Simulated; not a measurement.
## Run report: TiO2, single-point calculation

- system: TiO2 (slab, 3 atoms in the cell)
- method: DFT, PBE, dispersion d3bj, plane waves, PAW

The run did not end well.

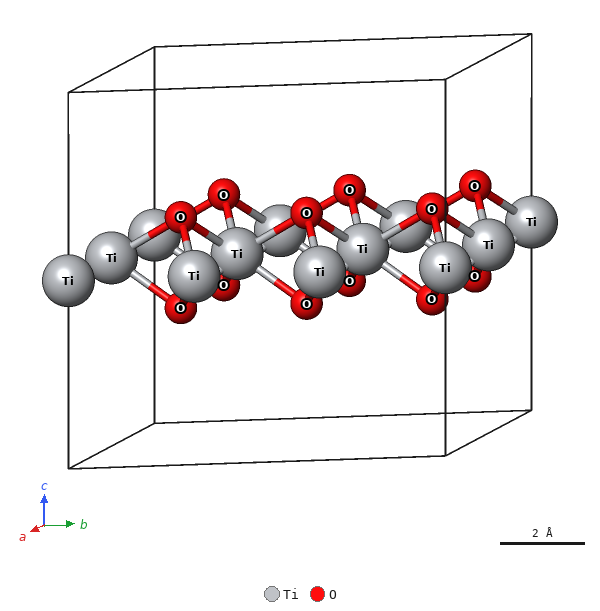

Figure 1. The structure (ball-and-stick view of the 2 × 3 repeat of the cell, with the vacuum cut short, seen slightly off an axis). An atom can appear more than once, as a periodic image.

Input:
```yaml
crystal:
  lattice:
    - [3.0710564572, 0.0, 0.0]
    - [-1.5355282286, 2.6596129084, 0.0]
    - [0.0, 0.0, 32.0]
  atoms:
    - { symbol: Ti, position: [0.0, 0.0, 0.5] }
    - { symbol: O, position: [0.3333333333, 0.6666666667, 0.5346494638] }
    - { symbol: O, position: [0.3333333333, 0.6666666667, 0.4653505362] }
  periodic: [true, true, false]
basis:
  ecutwfc: 420
kpoints:
  mp_grid: { grid: [12, 12, 1] }
hamiltonian:
  xc: pbe
  dispersion: d3bj
scf:
  occupations: { method: gaussian, width: 0.02 }
  lower_state_search: full
output:
  forces: true
  eigenvalues: true
  stress: true
```

Machine: 2 threads of Arm Neoverse V2, 24 GiB of memory available, shared host.

Run as:
```bash
dft run input.yaml --threads 2 --pin off --max-ram 5120MiB --backend cpu --events-out ev --progress --plain --runs-dir out
```

Output:
```
the run goes by scf.lower_state_search full: where its kind and settings allow, a search for a lower-energy state can add stability tests and further SCF calculations, which can take many times as long as the SCF (see the manual's entry of the key); standard usually adds fewer, off none
Engine: dft, aarch64-unknown-linux-gnu
Pseudopotentials: kind: paw
Pseudopotential: Ti, paw, valence charge 12, recommended cutoff 420 eV (normal), Ti.paw
Pseudopotential: O, paw, valence charge 6, recommended cutoff 420 eV (normal), O.paw
Functional definition: PBE
  parameter kappa = 0.804
  parameter beta = 0.06672455060314922
  exchange = pbe_x(kappa = kappa, mu = beta*pi^2/3)
  correlation = pbe_c(beta = beta)
Crystal: 3 atoms, lattice volume = 261.370 Å³
Basis set: ecut = 420 eV, 5087 PW (Γ), exchange–correlation on 48×48×432 points (8 copies of the dense FFT grid, shifted against one another)
Bands: 16, of which v1, the nominal top of the filled ones, is band 12 counted from 1 (11 counted from 0)
Symmetry: 12 space group operations
Space group: P-6m2 (ITA 187), of the structure as read, at distance tolerance 6.4e-5 Å
k-points: 19 of 144 (time reversal used)
Non-local potential: Ti, projectors of the file, l = 0: 3, l = 1: 2, l = 2: 3, l = 3: 1
Non-local potential: O, projectors of the file, l = 0: 2, l = 1: 2, l = 2: 1
PAW form: soft (Blöchl's): semilocal exchange-correlation on the pseudo side does not see the compensation charge
PAW one-centre angular grid: Ti, 590 points (default); XC on 64 Gauss nodes
PAW one-centre angular grid: O, 110 points (default); XC on 64 Gauss nodes
Initial density: superposition of atomic densities (neutral atoms: chi_scale 0, normalization atom), corrected by the library's trained network
Initial wavefunctions: pseudopotential atomic-orbital guess
Functional: x = pbe(κ = 0.804, μ = 0.2195149727645171), c = pbe(β = 0.06672455060314922)
SCF iter   1: F=—  HF=-3636.933481 eV  |F-HF|=—  |Δ(HF+E_count)|=         —  Δρ=6.53e-3  dr2=8.59e-2  ethr=1.77e-3  ⟨swp⟩=13.7  Hψ=2559  notcnv=0
preconditioner: auto → Resta (q_TF=auto, 1.833 Å⁻¹)  ε∞=2.1  [insulator: Δε(μ)=0.953 eV  Ē_g=8.895 eV  σ=0.020 eV  W_gap=1.00  n_scr=18 (ndim 8)  ℏωp=9.2 eV  f_vac=0.835  D(μ)=0.00/eV (n_scr^D=0)  ε∞_Penn≈2.1  vacuum switching on, ρ_ref=5.7e-3 e/Å³]
SCF iter   2: F=—  HF=-3636.929543 eV  |F-HF|=—  |Δ(HF+E_count)|=   3.94e-3  Δρ=6.93e-3  dr2=1.22e-1  ethr=3.58e-4  ⟨swp⟩=3.9  Hψ=855  notcnv=0
SCF iter   3: F=—  HF=-3636.917153 eV  |F-HF|=—  |Δ(HF+E_count)|=   1.24e-2  Δρ=3.45e-3  dr2=3.41e-2  ethr=3.58e-4  ⟨swp⟩=2.7  Hψ=541  notcnv=0
SCF iter   4: F=—  HF=-3636.912243 eV  |F-HF|=—  |Δ(HF+E_count)|=   4.91e-3  Δρ=1.43e-3  dr2=6.64e-3  ethr=1.42e-4  ⟨swp⟩=2.2  Hψ=431  notcnv=0
SCF iter   5: F=—  HF=-3636.911715 eV  |F-HF|=—  |Δ(HF+E_count)|=   5.28e-4  Δρ=2.04e-4  dr2=1.01e-4  ethr=2.77e-5  ⟨swp⟩=3.1  Hψ=577  notcnv=0
SCF iter   6: F=—  HF=-3636.911740 eV  |F-HF|=—  |Δ(HF+E_count)|=   2.51e-5  Δρ=1.73e-4  dr2=8.79e-5  ethr=4.22e-7  ⟨swp⟩=3.6  Hψ=706  notcnv=0
SCF iter   7: F=—  HF=-3636.911810 eV  |F-HF|=—  |Δ(HF+E_count)|=   7.03e-5  Δρ=1.02e-4  dr2=3.17e-5  ethr=3.66e-7  ⟨swp⟩=1.5  Hψ=350  notcnv=0
SCF iter   8: F=—  HF=-3636.911806 eV  |F-HF|=—  |Δ(HF+E_count)|=   4.15e-6  Δρ=6.53e-6  dr2=1.52e-7  ethr=1.32e-7  ⟨swp⟩=2.8  Hψ=509  notcnv=0
SCF iter   9: F=-3636.911806 eV  HF=-3636.911806 eV  |F-HF|=2.06e-8  |Δ(HF+E_count)|=   1.66e-9  Δρ=3.89e-6  dr2=2.46e-8  ethr=4.17e-10  ⟨swp⟩=10.4  Hψ=1917  notcnv=0
SCF 1 converged in 9 iterations: F = -3636.911806 eV  dr2 = 2.46e-8
  greatest PAW one-centre occupation: 0.999 electrons in one spin orbital (limit 2), on the Ti atom at site 0 (counted from 0), in its partial waves of l = 0
Symmetry: 1 space group operations
k-points: 74 of 144 (time reversal used)
Initial density: read from a saved state, or passed on in memory by an earlier SCF of this step, an earlier step, the calling program or the single point that the run made first
iter 1 solved again at ethr=9.76e-8 eV; its pass at ethr=3.10e-3 eV (dr2=2.34e-5 eV) is discarded
SCF iter   1: F=—  HF=-3636.911806 eV  |F-HF|=—  |Δ(HF+E_count)|=         —  Δρ=4.13e-6  dr2=2.87e-8  ethr=9.76e-8  ⟨swp⟩=6.3  Hψ=16030  notcnv=0
preconditioner: auto → Resta (q_TF=auto, 1.833 Å⁻¹)  ε∞=2.1  [insulator: Δε(μ)=0.758 eV  Ē_g=8.803 eV  σ=0.020 eV  W_gap=1.00  n_scr=18 (ndim 8)  ℏωp=9.2 eV  f_vac=0.833  D(μ)=0.00/eV (n_scr^D=0)  ε∞_Penn≈2.1  vacuum switching on, ρ_ref=5.6e-3 e/Å³]
SCF iter   2: F=-3636.911806 eV  HF=-3636.911806 eV  |F-HF|=8.71e-8  |Δ(HF+E_count)|=   2.53e-7  Δρ=5.11e-6  dr2=9.48e-8  ethr=1.19e-10  ⟨swp⟩=4.5  Hψ=3705  notcnv=0
SCF 2 converged in 2 iterations: F = -3636.911806 eV  dr2 = 9.48e-8
Step cancelled. What follows is not a result of the run: it is the report of the last solve that finished, which converged after 2 SCF iterations.
Free energy (F): -3636.911806 eV
Harris-Foulkes:  -3636.911806 eV  (|F-HF|=8.71e-8)
Internal energy: -3636.911806 eV  (E = F + TS)
E sigma→0 (E₀):  -3636.911806 eV
Fermi energy:    -7.634856 eV
--- Per-component energies (eV) ---
  E_band       = -607.918494
  E_kinetic    = 613.945262
  E_local      = -45939.983179  (includes V_loc(G=0)·N_el)
  E_nonlocal   = 99.634967
  E_hartree    = 22581.760479
  E_xc         = -243.665962
  E_vxc        = -308.288400  (∫ρ·V_xc dr)
  E_paw        = -1359.885938  (= ΣΔE_a)
  E_vpaw       = -236.739266  (= ΣTr[D̂ρ^β])
  E_aug_tail   = 0.004777  (compensation charges beyond the density's cutoff)
  E_ewald      = 20611.649960
  E_disp       = -0.372172  (pairwise vdW)
  E_smearing   = -0.000000  (= −TS)
  E_closure    = 0.000000  (closes the sum)
  Σ components = -3636.911806   (vs F -3636.911806, Δ=0.00e0)
End of that report.
Error: SIGTERM received: cancelled by the caller after 15 completed passes of a stability check
```

What the run reported:

- outcome: stopped at the time limit
- wall time: 48 s (CPU time 95 s)
- peak memory: 0.7 GiB

What went wrong:

Settings chosen away from the usual ones: scf.lower_state_search set to full. The run was cut off by its time limit, so the output is incomplete.
